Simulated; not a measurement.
# Hg2SO (ordered alloy on zincblende lattice): optical response by level

Aim: the dielectric function of Hg2SO (ordered alloy on zincblende lattice) in the independent-particle picture, and how it depends on the functional. Plan: optics with PBE on 6×6×6; optics with r2SCAN on 6×6×6.

Computed with an electronic-structure code (plane waves, PAW; no local fields, no excitons, unless a step's input says otherwise).

3 further runs of the same task are left out: 3 that didn't finish. Runs told in other sessions of the task aren't counted.

### Step 1. The system as given

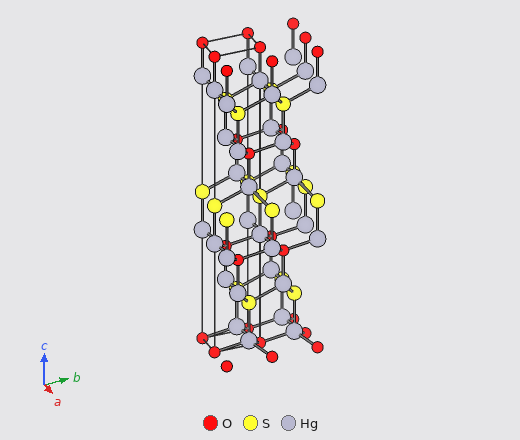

Start, viewed slightly off an axis; oxygen red, sulfur yellow, mercury light grey. 2×2×1 cells are drawn. Atoms on the faces are drawn again on the opposite ones. The cell drawn here is the conventional one.

Structure file:

```xyz
4
Lattice="1.9536 1.1279 6.5287 -1.9536 1.1279 6.5287 0.0000 -2.2559 6.5287" Properties=species:S:1:pos:R:3 pbc="T T T"
O     0.0000    0.0000    0.0004
S     0.0000    0.0000    9.8790
Hg    0.0000    0.0000   12.3948
Hg    0.0000    0.0000    2.2083
```

Cell and atoms come from an earlier r2SCAN relaxation. No run includes spin-orbit coupling, which matters for Hg.

### Step 2. Optics, PBE

Contents of input.yaml:

```yaml
crystal:
  lattice:
    - [1.953629178, 1.1279283318, 6.5286950543]
    - [-1.953629178, 1.1279283318, 6.5286950543]
    - [0.0, -2.2558566636, 6.5286950543]
  atoms:
    - { symbol: O, position: [2.04902e-05, 2.04902e-05, 2.04902e-05] }
    - { symbol: S, position: [0.5043906313, 0.5043906313, 0.5043906313] }
    - { symbol: Hg, position: [0.6328385303, 0.6328385303, 0.6328385303] }
    - { symbol: Hg, position: [0.1127503483, 0.1127503483, 0.1127503483] }
kpoints:
  mp_grid: { grid: [6, 6, 6] }
hamiltonian:
  xc: pbe
scf:
  occupations: { method: fermi_dirac, width: 0.02 }
output:
  optics:
    e_range: [0, 12]
    de: 0.05
    sigma: 0.1
    bands: { spectra_wanted_up_to: 12 }
```

Run with:

```bash
$ dft run input.yaml --threads 4 --pin off --max-ram 3686MiB --backend cpu --events-out ev --progress --plain --runs-dir out
```

Standard output:

```text
Warning: RAYON_NUM_THREADS=4 ignored (pool sized by the plan → 4); use --threads N
basis.fft_grid_basis auto: the FFT boxes are laid along the combinations [[1, 0, -1], [0, 1, -1], [0, 0, 1]] of the cell's own vectors, 3.907, 3.907 and 6.907 Å long. The dense box has 27×27×48 points. Along the cell's own vectors, as sized, it would have 48×48×48, 3.16 times as many. Of the 6 symmetry operations that the crystal satisfies within crystal.symmetry.tolerance (time reversal apart; of a slab, those that keep its plane) the dense box along the cell's own vectors carries 6, and the one as laid loses 4 of those. basis.fft_grid_basis: typed keeps the cell's own vectors: state it where this run's energies or levels are differenced outside the engine with another run's, or held beside a run that keeps those vectors.
Engine: dft, aarch64-unknown-linux-gnu
Pseudopotentials: kind: paw
Pseudopotential: O, paw, valence charge 6, recommended cutoff 420 eV (normal), O.paw
Pseudopotential: S, paw, valence charge 6, recommended cutoff 420 eV (normal), S.paw
Pseudopotential: Hg, paw, valence charge 20, recommended cutoff 420 eV (normal), Hg.paw
Functional definition: PBE
  parameter kappa = 0.804
  parameter beta = 0.06672455060314922
  exchange = pbe_x(kappa = kappa, mu = beta*pi^2/3)
  correlation = pbe_c(beta = beta)
Crystal: 4 atoms, lattice volume = 86.318 Å³
Basis set: ecut = 420 eV, 1725 PW (Γ), FFT grids on a1−a3, a2−a3, a3
Bands: 32, of which v1, the nominal top of the filled ones, is band 26 counted from 1 (25 counted from 0)
Symmetry: 6 space group operations
Space group: R3m (ITA 160), of the structure as read, at distance tolerance 4.4e-5 Å
k-points: 32 of 216 (time reversal used)
Non-local potential: O, projectors of the file, l = 0: 2, l = 1: 2, l = 2: 1
Non-local potential: S, projectors of the file, l = 0: 2, l = 1: 2, l = 2: 2
Non-local potential: Hg, projectors of the file, l = 0: 3, l = 1: 2, l = 2: 2, l = 3: 1
PAW form: soft (Blöchl's): semilocal exchange-correlation on the pseudo side does not see the compensation charge
PAW one-centre angular grid: O, 110 points (default); XC on 64 Gauss nodes
PAW one-centre angular grid: S, 110 points (default); XC on 64 Gauss nodes
PAW one-centre angular grid: Hg, 590 points (default); XC on 64 Gauss nodes
Initial density: superposition of atomic densities (neutral atoms: chi_scale 0, normalization atom), corrected by the library's trained network
Initial wavefunctions: pseudopotential atomic-orbital guess
Functional: x = pbe(κ = 0.804, μ = 0.2195149727645171), c = pbe(β = 0.06672455060314922)
SCF iter   1: F=—  HF=-29094.320846 eV  |F-HF|=—  |Δ(HF+E_count)|=         —  Δρ=2.46e-3  dr2=5.89e-3  ethr=1.77e-3  ⟨swp⟩=6.1  Hψ=4217  notcnv=0
preconditioner: auto → LDOS  [metal: Δε(μ)=0.028 eV  Ē_g=11.044 eV  σ=0.020 eV  W_gap=0.34  n_scr=28 (ndim 8)  ℏωp=24.0 eV  f_vac=0.114  D(μ)=0.68/eV (n_scr^D=2)  β→1.0]
SCF iter   2: F=—  HF=-29094.324341 eV  |F-HF|=—  |Δ(HF+E_count)|=   3.49e-3  Δρ=2.83e-3  dr2=1.03e-2  ethr=1.13e-5  ⟨swp⟩=2.1  Hψ=2000  notcnv=0  defer=52
SCF iter   3: F=—  HF=-29094.322549 eV  |F-HF|=—  |Δ(HF+E_count)|=   1.79e-3  Δρ=1.28e-3  dr2=1.71e-3  ethr=1.13e-5  ⟨swp⟩=2.1  Hψ=1690  notcnv=0  defer=52
SCF iter   4: F=—  HF=-29094.322208 eV  |F-HF|=—  |Δ(HF+E_count)|=   3.41e-4  Δρ=1.33e-4  dr2=4.22e-5  ethr=3.30e-6  ⟨swp⟩=2.3  Hψ=1561  notcnv=0  defer=52
SCF iter   5: F=—  HF=-29094.322173 eV  |F-HF|=—  |Δ(HF+E_count)|=   3.53e-5  Δρ=8.25e-5  dr2=8.00e-6  ethr=8.12e-8  ⟨swp⟩=2.0  Hψ=1480  notcnv=0  defer=52
SCF iter   6: F=—  HF=-29094.322172 eV  |F-HF|=—  |Δ(HF+E_count)|=   1.11e-6  Δρ=1.37e-5  dr2=1.11e-7  ethr=1.54e-8  ⟨swp⟩=2.2  Hψ=1243  notcnv=0  defer=52
SCF iter   7: F=—  HF=-29094.322180 eV  |F-HF|=—  |Δ(HF+E_count)|=   7.86e-6  Δρ=4.12e-6  dr2=8.24e-9  ethr=2.13e-10  ⟨swp⟩=2.0  Hψ=1604  notcnv=0  defer=52
SCF iter   8: F=—  HF=-29094.322180 eV  |F-HF|=—  |Δ(HF+E_count)|=   6.31e-9  Δρ=7.64e-7  dr2=2.34e-10  ethr=1.58e-11  ⟨swp⟩=2.0  Hψ=1518  notcnv=0  defer=52
SCF iter   9: F=-29094.322180 eV  HF=-29094.322180 eV  |F-HF|=1.46e-11  |Δ(HF+E_count)|=  5.09e-10  Δρ=1.41e-7  dr2=9.87e-12  ethr=1.00e-12  ⟨swp⟩=6.1  Hψ=3600  notcnv=0
SCF 1 converged in 9 iterations: F = -29094.322180 eV  dr2 = 9.87e-12
NSCF: frozen V_eff on 32 k-points
Optics k sum: 0 of 32 k-points
[...]
output.optics: what the bands over the 51 summed would add to eps1, eps2 and the energy-loss function is held between a lower and an upper bound (8 Lanczos steps). eps1, eps2 and their loss function (loss_summed_bands) are given on every row as the summed bands alone make them. Along an axis, on a row where the two bounds hold the loss function to about 1 % of the greater of itself and 0.5 % of |1/eps|, its cell (loss_completed) is given, with the completed eps1 and eps2 that it is formed of (a cell that is left empty reads nan in the table and null in the record). The two bounds hold it so along every axis on all 240 rows up to 12.000 eV. The run works to bound the rows up to 12.000 eV and no higher ones: a peak of the loss function over that energy may be left empty with no warning. To have the run work for it, set output.optics.bands.spectra_wanted_up_to to a higher energy. perfect_screening_sum, loss_f_sum_n_eff and, beside carriers, perfect_screening_limit are those of loss_summed_bands: over the bounded function the two sums would run over rows that are not all bounded, and lack what the bands left out lay past the top of the energy grid. Bounded is said of the bands left out alone, which are those that the basis at basis.ecutwfc holds: it says nothing of that cutoff, of the k-point mesh, of what the sum inside its cells errs by (eps2_relative_error), of the factors of all_electron_strengths, nor of how far the SCF is converged. The bands left out are taken at the k-points, and what their mean over the points' cells stands off that by is in neither bound: the run's estimate of it, which the test of a row counts in, is 0.09 % of |eps| at the most among the values given; where the mean stood off by over 0.5 % the points' spread read 0.1 to 3 times that
SCF converged after 9 iterations
Free energy (F): -29094.322180 eV
Harris-Foulkes:  -29094.322180 eV  (|F-HF|=1.46e-11)
Internal energy: -29094.321373 eV  (E = F + TS)
E sigma→0 (E₀):  -29094.321776 eV
Entropy (-TS):   -0.000807 eV (-0.202 meV/atom)
Fermi energy:    8.818556 eV
--- Per-component energies (eV) ---
  E_band       = -955.994580
  E_kinetic    = 1483.866808
  E_local      = -6836.196650  (includes V_loc(G=0)·N_el)
  E_nonlocal   = 224.713953
  E_hartree    = 2897.037407
  E_xc         = -608.929014
  E_vxc        = -702.440889  (∫ρ·V_xc dr)
  E_paw        = -20646.064406  (= ΣΔE_a)
  E_vpaw       = -920.016872  (= ΣTr[D̂ρ^β])
  E_aug_tail   = 0.004236  (compensation charges beyond the density's cutoff)
  E_ewald      = -5608.753707
  E_smearing   = -0.000807  (= −TS)
  E_closure    = -0.000000  (closes the sum)
  Σ components = -29094.322180   (vs F -29094.322180, Δ=0.00e0)
--- Band table (eV; the first three rows and the last of 32) ---
  k-point 0: bands = ["-105.1493", "-104.8877", "-53.6456", "-53.6456", "-53.6083", "-53.4397", "-53.3494", "-53.3494", "-8.6286", "-4.1737", "1.8729", "1.9939", "1.9939", "2.3475", "2.3475", "2.9702", "2.9702", "3.1966", "3.1966", "3.2141", "3.3511", "7.0718", "7.5561", "7.5561", "8.3859", "8.8369", "8.8369", "11.4278", "14.9455", "16.3414", "16.3414", "16.6260"]
  k-point 1: bands = ["-105.1493", "-104.8877", "-53.6460", "-53.6457", "-53.6082", "-53.4397", "-53.3498", "-53.3495", "-8.5959", "-4.0626", "1.8899", "2.0495", "2.0668", "2.3431", "2.4570", "2.8877", "2.9832", "3.0323", "3.1833", "3.2399", "3.7751", "6.5104", "7.2057", "7.3887", "8.1354", "8.5718", "9.0225", "12.1257", "14.8680", "15.5256", "16.3643", "16.5473"]
  k-point 2: bands = ["-105.1493", "-104.8877", "-53.6468", "-53.6459", "-53.6082", "-53.4396", "-53.3506", "-53.3498", "-8.5309", "-3.8305", "1.9200", "2.2062", "2.2800", "2.3022", "2.6607", "2.8176", "3.0107", "3.0457", "3.2313", "3.4044", "4.1394", "5.7536", "6.0693", "7.0324", "7.4813", "8.0365", "10.2116", "12.2942", "14.0770", "14.6926", "16.4873", "16.5923"]
  k-point 31: bands = ["-105.1493", "-104.8877", "-53.6456", "-53.6456", "-53.6083", "-53.4397", "-53.3494", "-53.3494", "-8.6237", "-4.1718", "1.8289", "2.0725", "2.0725", "2.1964", "2.3225", "2.3225", "2.9308", "2.9308", "3.1410", "3.1410", "5.3792", "5.9718", "7.7225", "7.7225", "8.7081", "8.7081", "9.4027", "10.4820", "13.9935", "16.4111", "16.4111", "16.5927"]
```

It took 1.9 min on 4 threads of Arm Neoverse V2, shared host; peak memory 0.95 GiB.

optics.tsv begins:

```
# eps2_relative_error = 0.0009
# drude_weight_relative_error = 0.0273
# drude_damping_ev = 0e0
# drude_plasma_energy_squared_ev2(xx yy zz xy xz yz) = 0.244850 0.244850 0.178520 0.000000 -0.000000 0.000000
# drude_plasma_energy_ev(xx yy zz) = 0.494823 0.494823 0.422516
# f_sum_n_eff(xx yy zz) = 22.213238 22.213238 22.421696 of n_electrons = 52.000000
# n_bands = 51
# n_bands_set_by = photon_energy
# valid_up_to_ev = 20.638644
```

The dielectric function from optics.tsv (yy equals xx), one row in 8 (narrow peaks fall between the rows):

```csv
E (eV),ε₂ xx,ε₂ zz,ε₁ xx,ε₁ zz
0.05,13.76,4.42,-61.57,-46.71
0.45,8.42,7.16,5.59,15.78
0.85,3.48,9.92,6.58,8.22
1.25,4.13,6.79,8.60,6.39
1.65,4.61,5.36,7.32,6.13
2.05,5.38,5.40,6.50,6.42
2.45,5.43,6.36,4.78,5.97
2.85,4.53,5.62,3.96,3.67
3.25,3.78,4.38,4.02,3.68
3.65,3.66,3.95,4.47,4.10
4.05,4.52,4.11,4.44,4.36
4.45,3.70,5.17,2.87,4.31
4.85,2.97,3.11,3.33,3.34
5.25,3.53,5.75,4.64,4.98
5.65,5.17,5.70,4.08,3.76
6.05,4.47,6.41,3.59,4.38
6.45,4.57,6.12,3.43,-0.09
6.85,7.86,5.52,1.50,2.23
7.25,4.43,4.89,1.27,0.22
7.65,3.91,3.12,2.24,2.60
8.05,6.36,6.25,2.01,2.70
8.45,5.48,8.30,0.35,-0.25
8.85,4.93,3.71,-0.88,-1.08
9.25,3.65,4.36,-1.27,-0.85
9.65,3.06,3.88,-1.16,-2.17
10.05,2.67,2.22,-0.77,-1.81
10.45,2.83,1.89,-0.79,-1.27
10.85,1.69,1.53,-1.07,-1.07
11.25,1.64,1.36,-0.27,-0.40
11.65,1.52,1.72,-0.49,-0.43
```

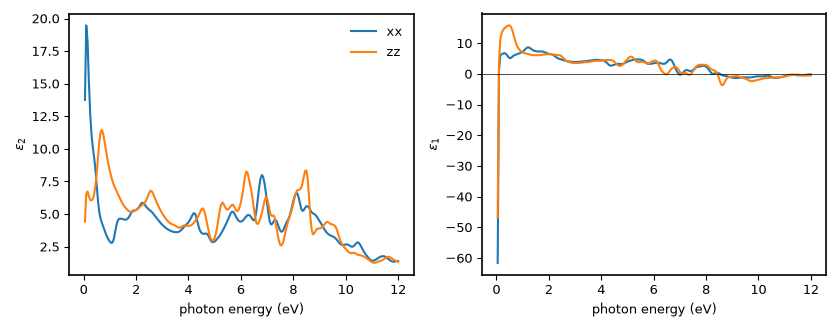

ε₂ and ε₁ against photon energy, from the bands summed.

Tallest peaks of ε₂ (mean of the periodic axes): 15.2 at 0.10 eV, 7.1 at 6.85 eV, 6.7 at 8.15 eV. The bands are partly filled, so the low end hangs on the mesh and the damping.

[end of part 1 of 2]
